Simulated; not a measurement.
# A vibronic line shape

A model of a colour centre with displaced harmonic modes; the modes are chosen for illustration and stand for no material. The left panel shows one vibration and how strongly an electronic transition excites it, the right one the spectrum that follows at 200 K. The transition without any vibration lies at 3.704 eV (dashed).

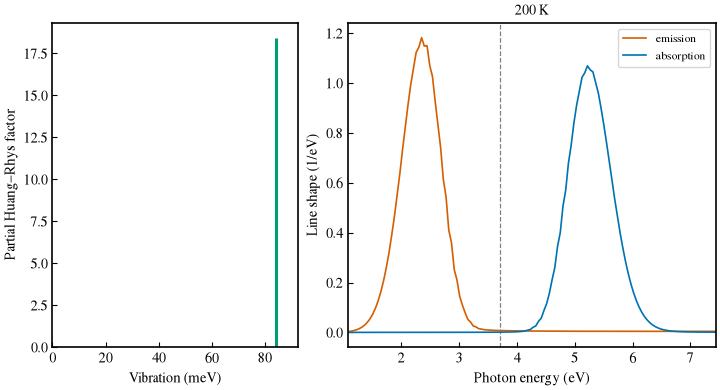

The Huang–Rhys factor is 18.40, the mean number of quanta that the transition leaves behind at low temperature, and the relaxation energy 1.55 eV. At absolute zero the zero-phonon line has a share exp(−18.40) = 1.0 × 10⁻⁸ of the line shape, before the factor of the photon energy that emission and absorption add, so the spectrum is all sideband. Emission peaks at 2.353 eV and absorption at 5.220 eV, on either side of the zero-phonon line.

Unless a measurement is named, the values are calculated.

Measured cost: 0.24 s on 1 thread of Arm Neoverse N1, shared host (sum-sidebands (post-processing)).
